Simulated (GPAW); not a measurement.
# Work function of Bi2Te2S quintuple layer monolayer at several levels, part 2 of 2

Aim: the work function of both faces of Bi2Te2S quintuple layer monolayer, and its spread over functionals and bases. Where a layer proves gapped, the work function hangs on where the smearing puts the Fermi level, and the band edges take its place.

GPAW 26.7.0; GPAW, PAW setups; layer in a repeated cell with vacuum, relaxation of atoms and in-plane cell (the session's first sound run).

So far, upper work function (eV): step 3 (the slab's potential, PBE, GPAW) 4.97; step 4 (GPAW, PAW setups) 5.15; step 5 (RPBE) 4.86.

## 6. Self-consistent run: xc = "LDA"

Level of this step: GPAW, PAW setups; slab in vacuum (GPAW).

The same geometry under LDA, to see how far the functional moves the levels against the vacuum.

File run.py:

```python
import json
import numpy as np
from ase import Atoms
from gpaw import GPAW, PW

slab = Atoms(
    ['Te', 'Bi', 'S', 'Bi', 'Te'],
    positions=[
        [0.00000, 2.47366, 7.00000],
        [2.14225, 1.23683, 8.78533],
        [0.00000, 0.00000, 10.54106],
        [-0.00000, 2.47366, 12.29678],
        [2.14225, 1.23683, 14.08211]],
    cell=[[4.2845, -0.0, 0.0], [-2.14225, 3.71048, 0.0], [0.0, 0.0, 21.0821]],
    pbc=[True, True, False])

slab.calc = GPAW(mode=PW(400), xc='LDA', kpts={'size': (9, 9, 1), 'gamma': True},
                 occupations={'name': 'fermi-dirac', 'width': 0.05}, nbands='160%',
                 convergence={'density': 1e-05}, maxiter=200,
                 poissonsolver={'dipolelayer': 'xy'},
                 symmetry={'tolerance': 1e-3}, txt='slab.txt')
result = {}
energy = slab.get_potential_energy()
fermi = slab.calc.get_fermi_level()
v = slab.calc.get_electrostatic_potential().mean((0, 1)) - fermi
n = slab.calc.get_pseudo_density().mean((0, 1))
L = slab.cell[2, 2]
z = np.arange(len(v)) * L / len(v)
low, high = slab.positions[:, 2].min(), slab.positions[:, 2].max()
below, above = np.interp([low - 4.8, high + 4.8], z, v)
slopes = [np.interp(x, z, np.gradient(v, z)) for x in (low - 4.8, high + 4.8)]
eps = np.array([[slab.calc.get_eigenvalues(k, s) for k in range(len(slab.calc.get_ibz_k_points()))]
                for s in range(slab.calc.get_number_of_spins())]) - fermi
top, bottom = eps[eps < 0].max(), eps[eps > 0].min()
dipole = slab.get_dipole_moment()[2]
print(f'energy {energy:.4f} eV, Fermi level {fermi:.4f} eV, dipole {dipole:.5f} e A')
print(f'potential 4.8 A off the faces, from the Fermi level: lower {below:.4f} eV, upper {above:.4f} eV')
print(f'slope of the potential there: lower {slopes[0]:.5f}, upper {slopes[1]:.5f} eV/A')
print(f'nearest levels on the mesh: {top:.4f} and {bottom:.4f} eV')
print('magnetic moment', round(slab.get_magnetic_moment(), 3))
result.update(energy=energy, fermi=fermi, dipole=dipole, below=below, above=above, slopes=slopes, edges=[top, bottom],
              z=z.tolist(), v=v.tolist(), n=n.tolist(), positions=slab.positions.tolist(),
              forces=slab.get_forces(apply_constraint=False).tolist(), moments=slab.get_magnetic_moments().tolist())
json.dump(result, open('result.json', 'w'))
```

On the command line:

```sh
> OMP_NUM_THREADS=1 OPENBLAS_NUM_THREADS=1 python run.py
```

Output:

```text
energy -24.1331 eV, Fermi level -0.2980 eV, dipole -0.00026 e A
potential 4.8 A off the faces, from the Fermi level: lower 5.2475 eV, upper 5.2449 eV
slope of the potential there: lower -0.00012, upper 0.00012 eV/A
nearest levels on the mesh: -0.5185 and 0.3644 eV
magnetic moment 0.0
```

Run time: 37 s. Hardware: 1 thread of Intel Xeon at 2.60GHz (Ice Lake), shared host; peak memory 0.26 GiB.

Numbers from this step:

```yaml
dipole_along_the_normal: -2.59e-4 e·Å
levels_nearest_the_fermi_level_on_the_mesh: -0.5185, 0.3644 eV from the Fermi level
upper_work_function: 5.245 eV
lower_work_function: 5.248 eV
upper_ionisation_energy: 5.763 eV
```

The electrostatic potential energy of an electron (without an applied field's), less the Fermi level, planar mean oscillates, so the rows of the table below give means over windows of 1.94 Å about each position, cut where the curve ends. Its maxima inside the range that stand out by 2 % of the span (Å: eV): 7.9: -2.73, 9.8: -0.571, 11.3: -0.572, 13.2: -2.73. Its minima: 7.0: -12.4, 8.8: -13.1, 10.5: -8.51, 12.3: -13.1, 14.1: -12.4.

Electrostatic potential energy of an electron (without an applied field's), less the Fermi level, planar mean against z; means over each step:

```csv
z (Å),"electrostatic potential energy of an electron (without an applied field's), less the Fermi level, planar mean (eV)"
0.97,5.25
2.91,5.25
4.85,4.94
6.79,-5.22
8.73,-7.02
10.67,-3.39
12.61,-7.34
14.55,-4.12
16.49,5.10
18.43,5.24
20.37,5.25
```

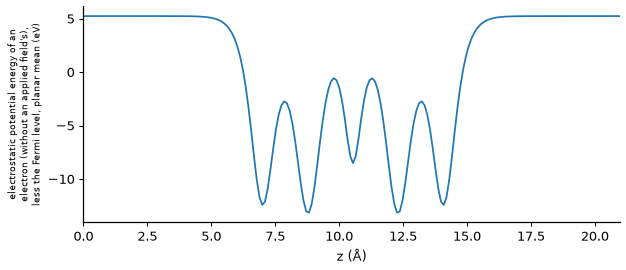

Electrostatic potential energy of an electron (without an applied field's), less the Fermi level, planar mean, plotted against z.

The highest filled level lies 0.519 eV under the Fermi level, so the ionisation energy from the upper face is 5.245 + 0.519 = 5.763 eV, against 5.534 eV in the base run.

## 7. Self-consistent run: xc = "revPBE"

The same geometry under revPBE, to see how far the functional moves the levels against the vacuum.

run.py, as its differences from that of step 6:

```diff
@@ -16,3 +16,3 @@
 
-slab.calc = GPAW(mode=PW(400), xc='LDA', kpts={'size': (9, 9, 1), 'gamma': True},
+slab.calc = GPAW(mode=PW(400), xc='revPBE', kpts={'size': (9, 9, 1), 'gamma': True},
                  occupations={'name': 'fermi-dirac', 'width': 0.05}, nbands='160%',
```

Output:

```text
energy -19.7332 eV, Fermi level 0.1189 eV, dipole -0.00025 e A
potential 4.8 A off the faces, from the Fermi level: lower 4.8629 eV, upper 4.8603 eV
slope of the potential there: lower -0.00017, upper 0.00017 eV/A
nearest levels on the mesh: -0.5890 and 0.4394 eV
magnetic moment 0.0
```

The job ended after 38 s (1 thread; peak memory 0.26 GiB).

This step gave:

```yaml
dipole_along_the_normal: -2.48e-4 e·Å
levels_nearest_the_fermi_level_on_the_mesh: -0.5890, 0.4394 eV from the Fermi level
upper_work_function: 4.860 eV
lower_work_function: 4.863 eV
upper_ionisation_energy: 5.449 eV
```

The highest filled level lies 0.589 eV under the Fermi level, so the ionisation energy from the upper face is 4.860 + 0.589 = 5.449 eV, against 5.534 eV in the base run.

## 8. Self-consistent run: xc = "vdW-DF2"

The same geometry under vdW-DF2, to see how far the functional moves the levels against the vacuum (the van der Waals functionals take revPBE setups).

run.py, as its differences from that of step 7:

```diff
@@ -16,3 +16,3 @@
 
-slab.calc = GPAW(mode=PW(400), xc='revPBE', kpts={'size': (9, 9, 1), 'gamma': True},
+slab.calc = GPAW(mode=PW(400), xc='vdW-DF2', kpts={'size': (9, 9, 1), 'gamma': True},
                  occupations={'name': 'fermi-dirac', 'width': 0.05}, nbands='160%',
```

Output:

```text
energy -595.0738 eV, Fermi level -0.0908 eV, dipole -0.00025 e A
potential 4.8 A off the faces, from the Fermi level: lower 5.2786 eV, upper 5.2760 eV
slope of the potential there: lower -0.00052, upper 0.00052 eV/A
nearest levels on the mesh: -0.5757 and 0.4330 eV
magnetic moment 0.0
```

The job ended after 52 s (1 thread; peak memory 0.46 GiB).

Numbers from this step:

```
levels nearest the Fermi level on the mesh : -0.5757, 0.4330 eV from the Fermi level
upper work function                        : 5.276 eV
lower work function                        : 5.279 eV
upper ionisation energy                    : 5.852 eV
```

The highest filled level lies 0.576 eV under the Fermi level, so the ionisation energy from the upper face is 5.276 + 0.576 = 5.852 eV, against 5.534 eV in the base run.

## 9. Real-space grid: mode = "fd"

A real-space grid is a second complete basis, so it checks the plane-wave result.

run.py, as its differences from that of step 8:

```diff
@@ -3,3 +3,3 @@
 from ase import Atoms
-from gpaw import GPAW, PW
+from gpaw import GPAW
 
@@ -16,3 +16,3 @@
 
-slab.calc = GPAW(mode=PW(400), xc='vdW-DF2', kpts={'size': (9, 9, 1), 'gamma': True},
+slab.calc = GPAW(mode='fd', h=0.18, xc='PBE', kpts={'size': (9, 9, 1), 'gamma': True},
                  occupations={'name': 'fermi-dirac', 'width': 0.05}, nbands='160%',
```

Output:

```text
energy -21.2379 eV, Fermi level -4.9695 eV, dipole 0.00034 e A
potential 4.8 A off the faces, from the Fermi level: lower 4.9708 eV, upper 4.9682 eV
slope of the potential there: lower -0.00019, upper 0.00019 eV/A
nearest levels on the mesh: -0.5658 and 0.4150 eV
magnetic moment 0.0
```

Wall time 3.6 min (1 thread); peak memory 0.79 GiB.

Numbers from this step:

* dipole along the normal: 3.36e-4 e·Å
* levels nearest the Fermi level on the mesh: -0.5658, 0.4150 eV from the Fermi level
* upper work function: 4.968 eV
* lower work function: 4.971 eV
* upper ionisation energy: 5.534 eV

The highest filled level lies 0.566 eV under the Fermi level, so the ionisation energy from the upper face is 4.968 + 0.566 = 5.534 eV, against 5.534 eV in the base run.

## 10. Atomic orbitals: mode = "lcao"

Atom-centred orbitals end a few angstrom from the surface, which tests how much the density's tail matters.

run.py, as its differences from that of step 9:

```diff
@@ -16,4 +16,4 @@
 
-slab.calc = GPAW(mode='fd', h=0.18, xc='PBE', kpts={'size': (9, 9, 1), 'gamma': True},
-                 occupations={'name': 'fermi-dirac', 'width': 0.05}, nbands='160%',
+slab.calc = GPAW(mode='lcao', basis='dzp', h=0.18, xc='PBE', kpts={'size': (9, 9, 1), 'gamma': True},
+                 occupations={'name': 'fermi-dirac', 'width': 0.05}, nbands='120%',
                  convergence={'density': 1e-05}, maxiter=200,
```

Output:

```text
energy -18.4586 eV, Fermi level -4.7710 eV, dipole 0.00034 e A
potential 4.8 A off the faces, from the Fermi level: lower 4.7723 eV, upper 4.7697 eV
slope of the potential there: lower -0.00000, upper -0.00000 eV/A
nearest levels on the mesh: -0.6041 and 0.4539 eV
magnetic moment 0.0
```

It took 48 s on 1 thread; peak memory 0.34 GiB.

Numbers from this step:

| Property | Result |
| --- | --- |
| levels nearest the Fermi level on the mesh | -0.6041, 0.4539 eV from the Fermi level |
| upper work function | 4.770 eV |
| lower work function | 4.772 eV |
| upper ionisation energy | 5.374 eV |

The highest filled level lies 0.604 eV under the Fermi level, so the ionisation energy from the upper face is 4.770 + 0.604 = 5.374 eV, against 5.534 eV in the base run.

## 11. All levels side by side

Times are for 1 thread of Intel Xeon at 2.60GHz (Ice Lake), shared host. The runs compared:

```
no.         run  upper ionisation energy (eV)     time  memory (GiB)
  1          pw                         5.534     38 s          0.26
  2  optPBE vdW                         5.732     65 s          0.46
  3        RPBE                         5.451     38 s          0.26
  4         LDA                         5.763     37 s          0.26
  5      revPBE                         5.449     38 s          0.26
  6     vdW DF2                         5.852     52 s          0.46
  7          fd                         5.534  3.6 min          0.79
  8        lcao                         5.374     48 s          0.34
```

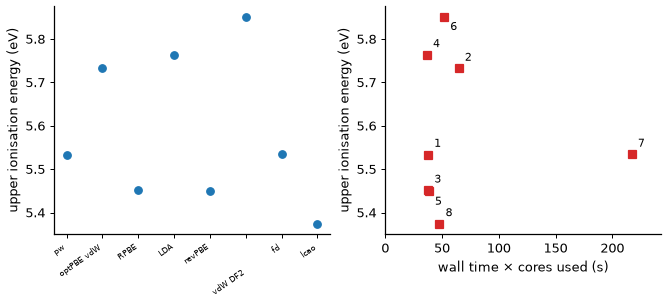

The series as plots; the last panel sets the first result against cost, with the runs numbered as in the table.

## 12. Side by side

Results and costs are gathered.

This step: comparison of work functions, dipole and cost (GPAW 26.7.0).

Ladder, by row:

```
      step  code  work function, upper (eV)  work function, lower (eV)  dipole (e Å)  wall time (s)  peak memory (GiB)  threads
        pw  GPAW                      4.968                       4.97      -2.50e-4           37.6               0.26        1
optPBE-vdW  GPAW                      5.151                      5.153      -2.48e-4          64.59               0.46        1
      RPBE  GPAW                      4.855                      4.858      -2.47e-4          37.72               0.26        1
       LDA  GPAW                      5.245                      5.248      -2.59e-4          36.59               0.26        1
    revPBE  GPAW                       4.86                      4.863      -2.48e-4          38.33               0.26        1
   vdW-DF2  GPAW                      5.276                      5.279      -2.48e-4          51.74               0.46        1
        fd  GPAW                      4.968                      4.971       3.36e-4            217               0.79        1
      lcao  GPAW                       4.77                      4.772       3.36e-4           47.6               0.34        1
```

## 13. A changed run

One more run, with changed settings.

This step: GPAW, PAW setups; slab in vacuum (GPAW 26.7.0).

run.py, as its differences from that of step 10:

```diff
@@ -3,3 +3,3 @@
 from ase import Atoms
-from gpaw import GPAW
+from gpaw import GPAW, PW
 
@@ -16,5 +16,5 @@
 
-slab.calc = GPAW(mode='lcao', basis='dzp', h=0.18, xc='PBE', kpts={'size': (9, 9, 1), 'gamma': True},
-                 occupations={'name': 'fermi-dirac', 'width': 0.05}, nbands='120%',
-                 convergence={'density': 1e-05}, maxiter=200,
+slab.calc = GPAW(mode=PW(400), xc='PBE', kpts={'size': (9, 9, 1), 'gamma': True},
+                 occupations={'name': 'fermi-dirac', 'width': 1.0}, nbands='160%',
+                 convergence={'density': 1e-05}, maxiter=100,
                  poissonsolver={'dipolelayer': 'xy'},
```

Output:

```text
energy -20.0265 eV, Fermi level 0.2136 eV, dipole -0.00025 e A
potential 4.8 A off the faces, from the Fermi level: lower 4.9894 eV, upper 4.9868 eV
slope of the potential there: lower -0.04268, upper 0.04268 eV/A
nearest levels on the mesh: -1.0287 and 0.0711 eV
magnetic moment 0.0
```

It took 53 s on 1 thread; peak memory 0.26 GiB.

The run finished. A setting was moved off its sound value on purpose, so it serves as a test and not as the result.

The fault put into the input: a smearing of electronvolts (width = 1.0).

## 14. What came out

```
work function, both faces (Fermi level placed in the gap by the smearing)        : 4.97 eV
ionisation energy from the upper face (highest filled level on the mesh)         : 5.53 eV
electron affinity from the upper face (lowest empty Kohn-Sham level on the mesh) : 4.55 eV
dipole along the normal                                                          : -2.5e-4 e Å, near the numerical noise
```

**Reading.** With plane waves and PBE the ionisation energy from the upper face is 5.53 eV and the Kohn-Sham electron affinity 4.55 eV. The levels nearest the Fermi level on the mesh lie 0.981 eV apart, so the slab is gapped there: the smearing puts the Fermi level inside the gap, and from either face the ionisation energy is the work function plus 0.57 eV. Both are Kohn-Sham levels on the mesh, and semilocal gaps are too small, so the affinity tends to come out too large and the ionisation energy too small. Work functions of a gapped slab move with the place of the Fermi level in the gap; over the runs without a planted fault the highest filled level on the mesh lies 5.37 (lcao) to 5.85 eV (vdW-DF2) under the upper vacuum level. With elements this heavy, spin-orbit coupling can move band edges by tenths of an eV. The small printed dipole stands for a step of 2.8 meV from the lower to the upper face, and the probes find -2.6 meV; values this small are near the numerical noise of both. The layer's cell and atoms come from the relaxation; spin-orbit coupling and temperature are left out.

[Logs are printed without paths, hosts, clocks, repeated set-up lines and the standing remarks that a program may print on its own settings, such as how far it seeks lower states.]

[Hosts, paths, dates, database ids (printed as entryN), source tags and the programs' standing remarks are cut or masked in the printed files.]
